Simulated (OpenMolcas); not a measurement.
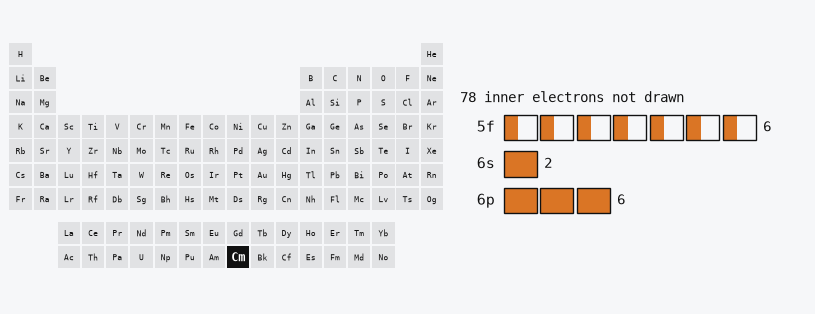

Left, the place of curium in the periodic table; right, the outer shells of the leading configuration of the lowest level: a box for each of the 2l + 1 orbitals, shaded by the share of the shell that is filled, with the electron count at the right.

**Multiconfigurational calculation for Cm⁴⁺ complex (part 1 of 2)**

System: Cm⁴⁺ with 6 ligands (F; octahedron, 2.166 Å), embedded in Cs2NaYF6 by model potentials and point charges, whose field is part of the energies.
Method: state-averaged CASSCF, active space 6 electrons in the shell 5f, basis ANO-RCC-VDZP on the metal and ANO-RCC-VDZP on the ligands, DKH2 scalar Hamiltonian, spin-orbit coupling by RASSI with atomic mean-field integrals (OpenMolcas).

**Input file**
```
&GATEWAY
Basis set
Cm.ANO-RCC-VDZP.
Cm1 0.0 0.0 0.0 Angstrom
End of basis
Basis set
F.ANO-RCC-VDZP.
L1 2.166000 0.000000 0.000000 Angstrom
L2 0.000000 2.166000 0.000000 Angstrom
L3 0.000000 0.000000 2.166000 Angstrom
End of basis
Basis set
Na.EMB-AIMP.Ruiperez.7s4p.1s1p.ECP.Cs2NaYF6.
PseudoCharge
* 3 symmetry-unique lattice sites within 7.6 angstrom
End of basis
Basis set
Cs.EMB-AIMP.Ruiperez.0s.0s.ECP.Cs2NaYF6.
PseudoCharge
* 16 symmetry-unique lattice sites within 7.6 angstrom
End of basis
Basis set
F.EMB-AIMP.Ruiperez.0s.0s.ECP.Cs2NaYF6.
PseudoCharge
* 27 symmetry-unique lattice sites within 7.6 angstrom
End of basis
Basis set
Y.EMB-AIMP.Ruiperez.0s.0s.ECP.Cs2NaYF6.
PseudoCharge
* 6 symmetry-unique lattice sites within 7.6 angstrom
End of basis
Symmetry
XYZ
AngMom=0.0 0.0 0.0
AMFI
RICD
XField
1537 Angstrom 0
* Evjen-weighted lattice charges
&SEWARD
&RASSCF
FileOrb=start.orb
Symmetry=1
Spin=7
nActEl=6 0 0
Inactive=36 37
Ras2=0 7
CIRoot=7 7 1
SDav=7
CIMx=300
Iter=150 100
PrWF=0.3
OrbListing=Nothing
MaxOrb=0
LevShft=1.0
>>> COPY $Project.JobIph JOB001
&RASSCF
FileOrb=start.orb
Symmetry=1
Spin=5
nActEl=6 0 0
Inactive=36 37
Ras2=0 7
CIRoot=140 140 1
SDav=140
CIMx=300
Iter=150 100
PrWF=0.3
OrbListing=Nothing
MaxOrb=0
CIOnly
LevShft=1.0
>>> COPY $Project.JobIph JOB002
&RASSCF
FileOrb=start.orb
Symmetry=1
Spin=3
nActEl=6 0 0
Inactive=36 37
Ras2=0 7
CIRoot=162 162 1
SDav=588
CIMx=300
Iter=150 100
PrWF=0.3
OrbListing=Nothing
MaxOrb=0
CIOnly
LevShft=1.0
>>> COPY $Project.JobIph JOB003
&RASSCF
FileOrb=start.orb
Symmetry=1
Spin=1
nActEl=6 0 0
Inactive=36 37
Ras2=0 7
CIRoot=162 162 1
SDav=490
CIMx=300
Iter=150 100
PrWF=0.3
OrbListing=Nothing
MaxOrb=0
CIOnly
LevShft=1.0
>>> COPY $Project.JobIph JOB004
&RASSI
NrOfJobIphs=3 7 88 73
1 2 3 4 5 6 7
1 2 3 4 5 6 7 8 9 10 11 12 13 14 15 16 17 18 19 20 21 22 23 24 25 26 27
28 29 30 31 32 33 34 35 36 37 38 39 40 41 42 43 44 45 46 47 48 49 50 51
52 53 54 55 56 57 58 59 60 61 62 63 64 65 66 67 68 69 70 71 72 73 74 75
76 77 78 79 80 81 82 83 84 85 86 87 88
1 2 3 4 5 6 7 8 9 10 11 12 13 14 15 16 17 18 19 20 21 22 23 24 25 26 27
28 29 30 31 32 33 34 35 36 37 38 39 40 41 42 43 44 45 46 47 48 49 50 51
52 53 54 55 56 57 58 59 60 61 62 63 64 65 66 67 68 69 70 71 72 73
IphNames
JOB001
JOB002
JOB003
EJob
SpinOrbit
DIPRint=1.0
SOCoupling=1000.0
Subsets=2
Property=9
'ANGMOM' 1 'ANGMOM' 2 'ANGMOM' 3 'MLTPL  1' 1 'MLTPL  1' 2 'MLTPL  1' 3
'AMFI' 1 'AMFI' 2 'AMFI' 3
SOProperty=3
'ANGMOM' 1 'ANGMOM' 2 'ANGMOM' 3
```

The file start.orb holds starting orbitals from an earlier step. A driver script formed the levels outside the program, from RASSI's spin-orbit matrix and the active-space energies, averaged over the components of each term or state.

Hardware: 1 thread of Arm Neoverse V1, 24 GiB of memory available, shared host.

Command:
```bash
OMP_NUM_THREADS=1 MOLCAS_MEM=2457 MOLCAS_PROJECT=a pymolcas a.inp > a.log  # once for each step of the input, in one work folder
```

**The program's output (extracts)**
```
--- SEWARD ---
Basis set label: CM.ANO-RCC...8S7P5D3F1G.

      Electronic valence basis set:
      ------------------
      Associated Effective Charge  96.000000 au
      Associated Actual Charge     96.000000 au
      Nuclear Model: Point charge

      Shell  nPrim  nBasis  Cartesian Spherical Contaminant
         s      26       8        X
         p      23       7        X
         d      17       5                 X
         f      13       3                 X
         g       5       1                 X
                  Relativistic Douglas-Kroll-Hess integrals:
                    - DKH order of Hamiltonian: 2
                    - DKH order of Properties : 0
                  Atomic mean-field integrals
--- RASSCF ---
Wave function specifications:
      -----------------------------

      Number of closed shell electrons         146
      Number of electrons in active shells       6
      Max number of holes in RAS1 space          0
      Max nr of electrons in RAS3 space          0
      Number of inactive orbitals               73
      Number of active orbitals                  7
      Number of secondary orbitals             112
      Spin quantum number                      3.0
      State symmetry                             1
Orbital specifications:
      -----------------------

      Symmetry species                           1   2
                                                ag  au
      Frozen orbitals                            0   0
      Inactive orbitals                         36  37
      Active orbitals                            0   7
      RAS1 orbitals                              0   0
      RAS2 orbitals                              0   7
      RAS3 orbitals                              0   0
      Secondary orbitals                        60  52
      Deleted orbitals                           0   0
      Number of basis functions                 96  96
      Number of CSFs                             7
      Number of root(s) required                 7
      Iter CI   SX   CI       RASSCF       Energy    max ROT     max BLB   max BLB  Level Ln srch  Step   QN
          iter iter root      energy       change     param      element    value   shift minimum  type update
 Nr of preliminary CI iterations:   1
      Total energies have been shifted. Add               -31000.00 au
        1   1    9    0  -788.45841842    0.00E+00   6.43E-02   21  51 1  3.67E-01*  1.27   0.00    SX    NO
        2   1    9    0  -789.36073546   -9.02E-01*  5.63E-02   36  48 1  2.13E-01*  0.86   0.00    SX    NO
        3   1    9    0  -789.52624026   -1.66E-01*  2.96E-02   36  48 1  1.02E-01*  0.72   0.00    SX    NO
        4   1    9    0  -789.56181335   -3.56E-02*  1.51E-02   36  48 1  5.10E-02*  0.68   0.00    SX    NO
        5   1    9    0  -789.57059028   -8.78E-03*  1.28E-02   36  48 1  2.47E-02*  0.67   1.92    LS   YES
        6   1    8    0  -789.57322786   -2.64E-03*  2.26E-03   21  53 2 -6.62E-03*  0.65   1.09    QN   YES
        7   1    8    0  -789.57348495   -2.57E-04*  9.78E-04   21  53 2 -2.05E-03*  0.66   1.44    LS   YES
        8   1    8    0  -789.57351103   -2.61E-05* -8.32E-04   22  57 2 -1.63E-03*  0.66   1.01    QN   YES
        9   1    7    0  -789.57353877   -2.77E-05* -5.68E-04   16  52 1  1.07E-03*  0.65   1.18    QN   YES
       10   1    6    0  -789.57354397   -5.20E-06* -2.81E-04   22  54 2  2.88E-04*  0.66   1.20    QN   YES
       11   1    6    0  -789.57354485   -8.85E-07*  1.17E-04   25  46 1  8.48E-05   0.66   1.25    QN   YES
       12   1    5    0  -789.57354498   -1.29E-07*  2.93E-05   19  55 1 -4.46E-05   0.66   1.20    QN   YES
       13   1    5    0  -789.57354500   -1.60E-08*  1.14E-05   26  49 1  1.65E-05   0.66   1.31    QN   YES
       14   1    4    0  -789.57354500   -3.00E-09   3.41E-06   22  54 2 -5.72E-06   0.66   1.19    QN   YES
      Convergence after 14 iterations
       15   1    4    0  -789.57354500   -4.11E-10   3.41E-06   18  54 1  2.27E-06   0.66   1.19    QN   YES
      Natural orbitals and occupation numbers for root  1
      sym 2:   1.000000   1.000000   1.000000   0.000000   1.000000   1.000000   1.000000
      Natural orbitals and occupation numbers for root  2
      sym 2:   0.000000   1.000000   1.000000   1.000000   1.000000   1.000000   1.000000
      Natural orbitals and occupation numbers for root  3
      sym 2:   1.000000   1.000000   1.000000   1.000000  -0.000000   1.000000   1.000000
::    RASSCF root number  1 Total energy: -31789.58226130
::    RASSCF root number  2 Total energy: -31789.58226130
::    RASSCF root number  3 Total energy: -31789.58226130
::    RASSCF root number  4 Total energy: -31789.56823419
::    RASSCF root number  5 Total energy: -31789.56823419
::    RASSCF root number  6 Total energy: -31789.56823419
::    RASSCF root number  7 Total energy: -31789.56332853
--- RASSCF ---
Wave function specifications:
      -----------------------------

      Number of closed shell electrons         146
      Number of electrons in active shells       6
      Max number of holes in RAS1 space          0
      Max nr of electrons in RAS3 space          0
      Number of inactive orbitals               73
      Number of active orbitals                  7
      Number of secondary orbitals             112
      Spin quantum number                      2.0
      State symmetry                             1
Orbital specifications:
      -----------------------

      Symmetry species                           1   2
                                                ag  au
      Frozen orbitals                            0   0
      Inactive orbitals                         36  37
      Active orbitals                            0   7
      RAS1 orbitals                              0   0
      RAS2 orbitals                              0   7
      RAS3 orbitals                              0   0
      Secondary orbitals                        60  52
      Deleted orbitals                           0   0
      Number of basis functions                 96  96
      Number of CSFs                           140
      Number of root(s) required               140
      Iter CI   SX   CI       RASSCF       Energy    max ROT     max BLB   max BLB  Level Ln srch  Step   QN
          iter iter root      energy       change     param      element    value   shift minimum  type update
 Nr of preliminary CI iterations:   1
        1   1    0    0-31789.40246846    0.00E+00   0.00E+00   39  46 2 -1.32E-02*  0.00   0.00    SX    NO
      Natural orbitals and occupation numbers for root  1
      sym 2:   0.960073   0.868790   1.106467   0.681444   0.638381   0.638378   1.106466
      Natural orbitals and occupation numbers for root  2
      sym 2:   0.960130   0.868874   1.106452   0.638307   0.638367   0.681453   1.106417
      Natural orbitals and occupation numbers for root  3
      sym 2:   1.106417   0.868873   1.106453   0.638309   0.638366   0.681453   0.960129
::    RASSCF root number  1 Total energy: -31789.49179410
::    RASSCF root number  2 Total energy: -31789.49179410
::    RASSCF root number  3 Total energy: -31789.49179410
::    RASSCF root number  4 Total energy: -31789.48837526
::    RASSCF root number  5 Total energy: -31789.48837526
::    RASSCF root number  6 Total energy: -31789.48636141
::    RASSCF root number  7 Total energy: -31789.48636141
::    RASSCF root number  8 Total energy: -31789.48636141
::    RASSCF root number  9 Total energy: -31789.48288835
::    RASSCF root number 10 Total energy: -31789.48288835
::    RASSCF root number 11 Total energy: -31789.48288835
::    RASSCF root number 12 Total energy: -31789.48254381
::    RASSCF root number 13 Total energy: -31789.48254381
::    RASSCF root number 14 Total energy: -31789.47806738
::    RASSCF root number 15 Total energy: -31789.47806738
::    RASSCF root number 16 Total energy: -31789.47806738
::    RASSCF root number 17 Total energy: -31789.47455045
::    RASSCF root number 18 Total energy: -31789.47455045
::    RASSCF root number 19 Total energy: -31789.47455045
::    RASSCF root number 20 Total energy: -31789.47447525
::    RASSCF root number 21 Total energy: -31789.47402563
::    RASSCF root number 22 Total energy: -31789.47402563
::    RASSCF root number 23 Total energy: -31789.46635741
::    RASSCF root number 24 Total energy: -31789.46635741
::    RASSCF root number 25 Total energy: -31789.46635741
::    RASSCF root number 26 Total energy: -31789.46595710
::    RASSCF root number 27 Total energy: -31789.46595710
::    RASSCF root number 28 Total energy: -31789.46555747
::    RASSCF root number 29 Total energy: -31789.46379743
::    RASSCF root number 30 Total energy: -31789.46379743
--- RASSCF ---
Wave function specifications:
      -----------------------------

      Number of closed shell electrons         146
      Number of electrons in active shells       6
      Max number of holes in RAS1 space          0
      Max nr of electrons in RAS3 space          0
      Number of inactive orbitals               73
      Number of active orbitals                  7
      Number of secondary orbitals             112
      Spin quantum number                      1.0
      State symmetry                             1
Orbital specifications:
      -----------------------

      Symmetry species                           1   2
                                                ag  au
      Frozen orbitals                            0   0
      Inactive orbitals                         36  37
      Active orbitals                            0   7
      RAS1 orbitals                              0   0
      RAS2 orbitals                              0   7
      RAS3 orbitals                              0   0
      Secondary orbitals                        60  52
      Deleted orbitals                           0   0
      Number of basis functions                 96  96
      Number of CSFs                           588
      Number of root(s) required               162
      Iter CI   SX   CI       RASSCF       Energy    max ROT     max BLB   max BLB  Level Ln srch  Step   QN
          iter iter root      energy       change     param      element    value   shift minimum  type update
 Nr of preliminary CI iterations:   1
        1   1    0    0-31789.39641282    0.00E+00   0.00E+00   39  46 2 -1.94E-02*  0.00   0.00    SX    NO
      Natural orbitals and occupation numbers for root  1
      sym 2:   1.350286   0.539424   1.509139   0.215770   0.415674   0.442528   1.527178
      Natural orbitals and occupation numbers for root  2
      sym 2:   1.313013   0.582897   1.514546   0.374377   0.436056   0.220330   1.558781
      Natural orbitals and occupation numbers for root  3
      sym 2:   1.553117   0.571836   1.509914   0.383763   0.218939   0.439044   1.323388
::    RASSCF root number  1 Total energy: -31789.42254354
::    RASSCF root number  2 Total energy: -31789.42254354
::    RASSCF root number  3 Total energy: -31789.42254354
::    RASSCF root number  4 Total energy: -31789.42040308
::    RASSCF root number  5 Total energy: -31789.42040308
::    RASSCF root number  6 Total energy: -31789.42027550
::    RASSCF root number  7 Total energy: -31789.42027550
::    RASSCF root number  8 Total energy: -31789.42027550
::    RASSCF root number  9 Total energy: -31789.41850692
::    RASSCF root number 10 Total energy: -31789.41850692
::    RASSCF root number 11 Total energy: -31789.41850692
::    RASSCF root number 12 Total energy: -31789.41831362
::    RASSCF root number 13 Total energy: -31789.41765284
::    RASSCF root number 14 Total energy: -31789.41765284
::    RASSCF root number 15 Total energy: -31789.41765284
::    RASSCF root number 16 Total energy: -31789.41756818
::    RASSCF root number 17 Total energy: -31789.41756818
::    RASSCF root number 18 Total energy: -31789.41756818
::    RASSCF root number 19 Total energy: -31789.41637098
::    RASSCF root number 20 Total energy: -31789.41637098
::    RASSCF root number 21 Total energy: -31789.41637098
::    RASSCF root number 22 Total energy: -31789.41497659
::    RASSCF root number 23 Total energy: -31789.41497659
::    RASSCF root number 24 Total energy: -31789.41491899
::    RASSCF root number 25 Total energy: -31789.41457271
::    RASSCF root number 26 Total energy: -31789.41457271
::    RASSCF root number 27 Total energy: -31789.41457271
::    RASSCF root number 28 Total energy: -31789.41368802
::    RASSCF root number 29 Total energy: -31789.41326878
::    RASSCF root number 30 Total energy: -31789.41326878
--- RASSCF ---
Wave function specifications:
      -----------------------------

      Number of closed shell electrons         146
      Number of electrons in active shells       6
      Max number of holes in RAS1 space          0
      Max nr of electrons in RAS3 space          0
      Number of inactive orbitals               73
      Number of active orbitals                  7
      Number of secondary orbitals             112
      Spin quantum number                      0.0
      State symmetry                             1
Orbital specifications:
      -----------------------

      Symmetry species                           1   2
                                                ag  au
      Frozen orbitals                            0   0
      Inactive orbitals                         36  37
      Active orbitals                            0   7
      RAS1 orbitals                              0   0
      RAS2 orbitals                              0   7
      RAS3 orbitals                              0   0
      Secondary orbitals                        60  52
      Deleted orbitals                           0   0
      Number of basis functions                 96  96
      Number of CSFs                           490
      Number of root(s) required               162
      Iter CI   SX   CI       RASSCF       Energy    max ROT     max BLB   max BLB  Level Ln srch  Step   QN
          iter iter root      energy       change     param      element    value   shift minimum  type update
 Nr of preliminary CI iterations:   1
        1   1    0    0-31789.35502576    0.00E+00   0.00E+00   39  46 2 -2.19E-02*  0.00   0.00    SX    NO
      Natural orbitals and occupation numbers for root  1
      sym 2:   1.678545   0.265479   1.678545   0.232962   0.232962   0.232962   1.678545
      Natural orbitals and occupation numbers for root  2
      sym 2:   1.494502   0.581878   1.492604   0.487259   0.485578   0.055327   1.402853
      Natural orbitals and occupation numbers for root  3
      sym 2:   1.492616   0.584759   1.497496   0.486948   0.055626   0.482699   1.399856
::    RASSCF root number  1 Total energy: -31789.39436501
::    RASSCF root number  2 Total energy: -31789.39231190
::    RASSCF root number  3 Total energy: -31789.39231190
::    RASSCF root number  4 Total energy: -31789.39231190
::    RASSCF root number  5 Total energy: -31789.39035978
::    RASSCF root number  6 Total energy: -31789.39035978
::    RASSCF root number  7 Total energy: -31789.38689670
::    RASSCF root number  8 Total energy: -31789.38689670
::    RASSCF root number  9 Total energy: -31789.38689670
::    RASSCF root number 10 Total energy: -31789.38647604
::    RASSCF root number 11 Total energy: -31789.38472290
::    RASSCF root number 12 Total energy: -31789.38444322
::    RASSCF root number 13 Total energy: -31789.38444322
::    RASSCF root number 14 Total energy: -31789.38444322
::    RASSCF root number 15 Total energy: -31789.38216043
::    RASSCF root number 16 Total energy: -31789.38216043
::    RASSCF root number 17 Total energy: -31789.38216043
::    RASSCF root number 18 Total energy: -31789.38155664
::    RASSCF root number 19 Total energy: -31789.38155664
::    RASSCF root number 20 Total energy: -31789.38155664
::    RASSCF root number 21 Total energy: -31789.38134313
::    RASSCF root number 22 Total energy: -31789.38134313
::    RASSCF root number 23 Total energy: -31789.38134313
::    RASSCF root number 24 Total energy: -31789.37957088
::    RASSCF root number 25 Total energy: -31789.37957088
::    RASSCF root number 26 Total energy: -31789.37936111
::    RASSCF root number 27 Total energy: -31789.37774773
::    RASSCF root number 28 Total energy: -31789.37749683
::    RASSCF root number 29 Total energy: -31789.37749683
::    RASSCF root number 30 Total energy: -31789.37749683
```

(Continued in part 2.) Outcome of the run: converged.

The OpenMolcas run behind this (15 atoms in its input) needed 2.8 min of wall time on one thread of Arm Neoverse V1. The machine was shared, so the time is rough.
